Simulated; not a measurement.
C2H6ClFSi (SMILES CC(F)([SiH3])Cl)

Input file:

```
crystal:
  periodic: [false, false, false]
  atoms:
    - {symbol: C, position_ang: [-0.526106, 0.249639, 1.314559]}
    - {symbol: C, position_ang: [0.248666, 0.573083, 0.066252]}
    - {symbol: F, position_ang: [1.529241, 0.934825, 0.424829]}
    - {symbol: Si, position_ang: [0.346875, -0.817971, -1.243871]}
    - {symbol: Cl, position_ang: [-0.496366, 1.992393, -0.751208]}
    - {symbol: H, position_ang: [-0.534008, 1.113158, 1.982648]}
    - {symbol: H, position_ang: [-1.554126, -0.017027, 1.068104]}
    - {symbol: H, position_ang: [-0.052666, -0.592019, 1.825813]}
    - {symbol: H, position_ang: [0.995939, -1.999856, -0.618392]}
    - {symbol: H, position_ang: [-1.035819, -1.161411, -1.655591]}
    - {symbol: H, position_ang: [1.143869, -0.331915, -2.392546]}
basis:
  gaussian: {orbitals: def2-TZVPP}
hamiltonian: {xc: pbe0, dispersion: d4}
output: {orbitals: {seedname: orbitals}}
```

Run with:

```sh
dft run in.yaml --threads 4 --pin off --events-out ev --progress --plain --max-ram 10444MiB
```

Geometry: PBE0-D4/def2-TZVP.

Level of theory: RKS PBE0-D4/def2-TZVPP.

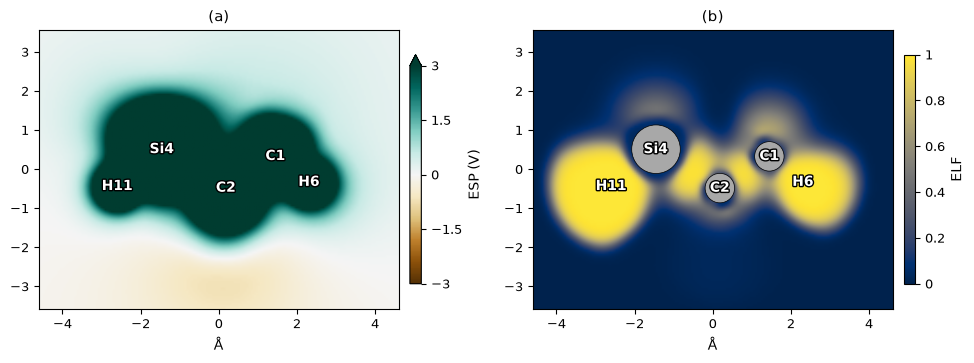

Figure 1. (a) electrostatic potential; (b) electron localisation function on the plane of atoms C2, C1 and H6. Grey discs cover the atomic cores in the ELF map.

> Describe what can be read from this map.

Atoms in the plane: C, Si and H. C–C (1.50 Å): the ELF peaks at about 0.95 between the atoms, as expected for localised, covalent bonding. C–Si (1.91 Å): the ELF peaks at about 1 between the atoms; localised, covalent bonding. C–H (1.09 Å): the ELF climbs to about 1 towards the hydrogen, as it does in any bond to H; an ordinary covalent bond to hydrogen. Si–H (1.48 Å): the ELF climbs to about 1 towards the hydrogen. In this plane, outside the dense part of the molecule, the potential is most negative (−0.7 V) near Cl5, which lies off the plane.

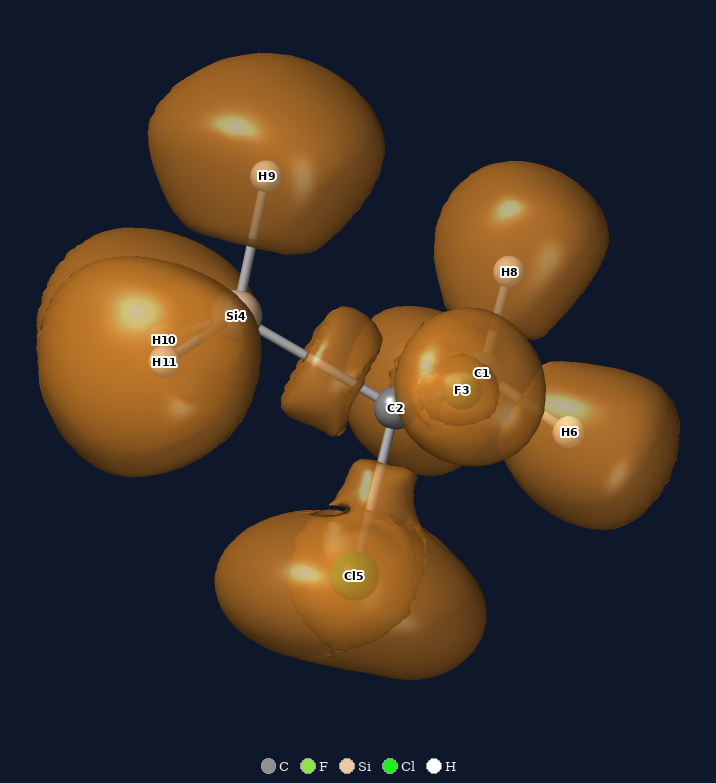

Figure 2. Isosurface of the electron localisation function at 0.75 (orange), seen at a tilt. Core shells and regions of very low density are left out.

> Describe the localisation domains.

The ELF exceeds this value in one region between bonded C–C atoms (shared pairs), one region between bonded C–Si atoms (shared pairs), six regions around hydrogen nuclei, one region on Cl in which the atom's valence shell and bonds are merged and one region on F in which the atom's valence shell and bonds are merged. Profiles from the grid: C–F (1.38 Å): the ELF peaks at about 0.80 between the atoms; a polar covalent bond.

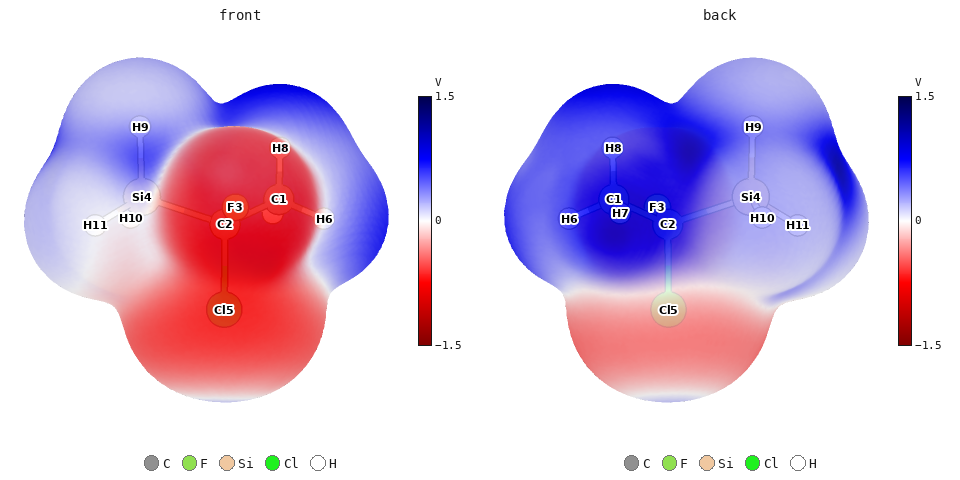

Figure 3. The molecular electrostatic potential painted on the density surface at 0.001 e/bohr³, seen from the front and from behind; the colour scale runs from red (negative) to blue (positive).

> Which sites attract a positive test charge, and which a negative one?

A positive charge is drawn to the negative regions and a negative charge to the positive ones. The most negative region (about −0.8 V, or −18 kcal/mol for a unit charge) lies over F3, the most positive (about +1.0 V, or +23 kcal/mol for a unit charge) over Si4. Cl5 shows a σ-hole: about +0.1 V at the tip opposite its bond, against about −0.4 V, or −9 kcal/mol for a unit charge on its flanks.

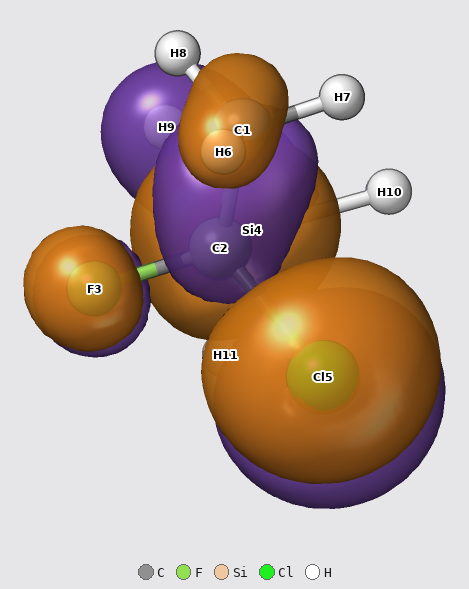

Figure 4. The HOMO at ±0.08 Å⁻³ᐟ² (orange and purple are the two phases), seen at an oblique angle.

> Describe this orbital and give its energy.

Its weight (Hirshfeld) is mainly on Cl5 (about 50 %), C2 (about 20 %), Si4 (about 15 %) and F3 (about 10 %). Its energy is −8.25 eV.

Run time: the PBE0-D4/def2-TZVPP single point behind this (11 atoms in its input) took 3.5 s on 4 threads of Arm Neoverse V2. The host was shared, so the time is rough. The program was a development build.
